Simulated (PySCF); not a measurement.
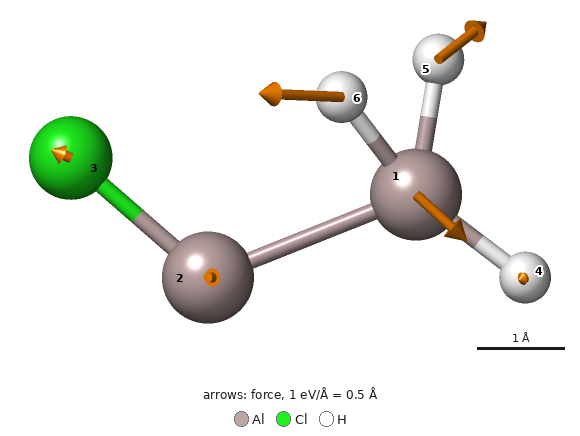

Starting geometry of Al₂H₃Cl with the computed forces as orange arrows. A ball-and-stick model, seen face on.

Method: RKS PBE-D4/def2-SVP, density fitting in PySCF. 

> Is this structure relaxed? If not, where do the atoms go?

It isn't relaxed: the largest force vector, on H6, is 2.50 eV/Å. The final displacements follow the starting forces only in part (cosine between the two patterns 0.48). Al2 moves most after the best rigid fit: 0.92 Å. Largest moves by element: Al 0.92 Å, H 0.85 Å, Cl 0.58 Å. Some distances before and after: Al1–H6 1.520 → 1.670 Å, Al1–Al2 2.601 → 2.559 Å, Al2–Cl3 2.114 → 2.128 Å. Among the angles between lasting bonds that change: H5–Al1–H6 51.0° → 113.7°, H4–Al1–H6 153.2° → 114.5°, Al1–Al2–Cl3 117.1° → 141.8°. The energy falls by 2.619 eV in 20 geometry steps. The run took 37 s on 2 threads of AMD EPYC 9R45 96-Core, with other jobs on the host.
